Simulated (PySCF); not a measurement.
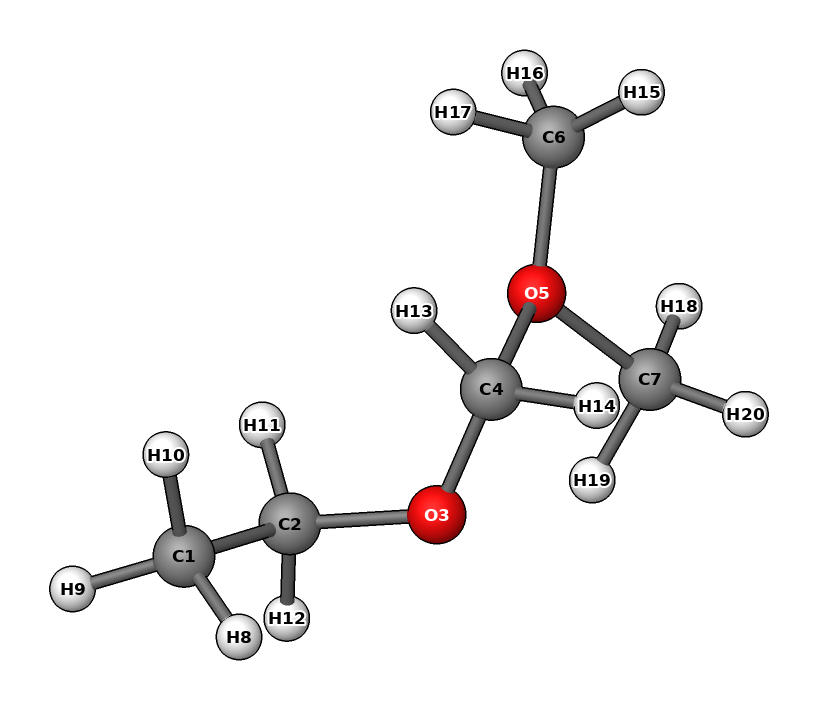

The questions are on isotropic NMR shieldings of the O atoms. State: charge +1, singlet. Geometry: a frame of a GFN2-xTB molecular-dynamics simulation, not a minimum. Method: GIAO PBE0/pcSseg-1 NMR shielding, non-relativistic, gas phase (PySCF 2.14.0).

List the isotropic NMR shieldings of the O atoms.

```csv
atom,σ (ppm)
O3,189.0
O5,263.9
```

Cost: the PBE0/pcSseg-1 NMR shielding run behind this (20 atoms in its input) needed 16 s of wall time on one thread of Intel Xeon 6975P-C, with a peak memory of 0.92 GiB. The host was shared with other jobs, which can slow a run.
